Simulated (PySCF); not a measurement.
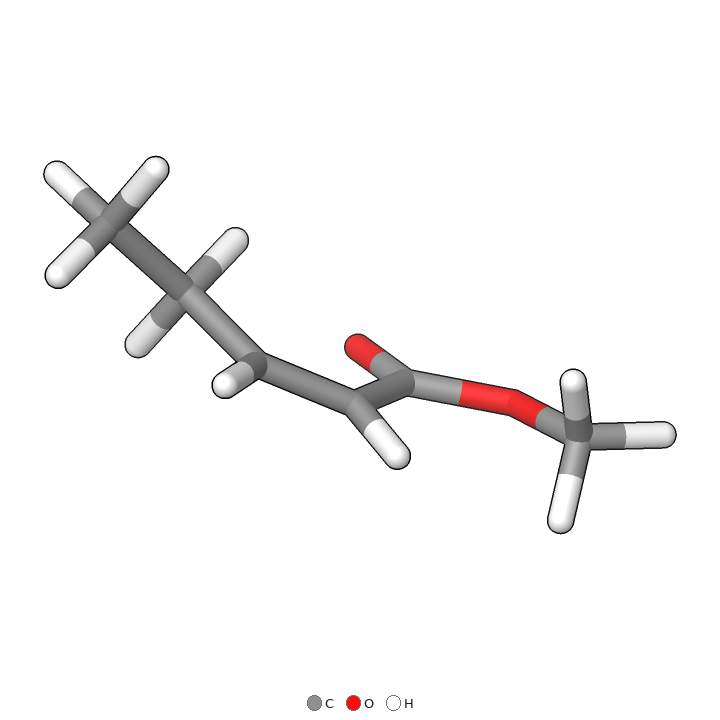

The picture shows a molecular structure as a stick model. Every bond is drawn as one stick, whatever its order.

Geometry: an end point of a reaction path computed with GFN2-xTB.

Describe the molecule.

Formula C6H10O2. Its SMILES string is `CC/C=C\C(=O)OC`. It has no ring. Among its groups: ester, alkene. Coordination: 3 C tetrahedral; 3 C trigonal planar; 1 O bent.

Cost: the PBE0/pcSseg-1 NMR shielding run behind this (18 atoms in its input) took 29 s (wall time) on one thread of Intel Xeon Platinum 8375C, with a peak memory of 0.9 GiB. The host was shared with other jobs.
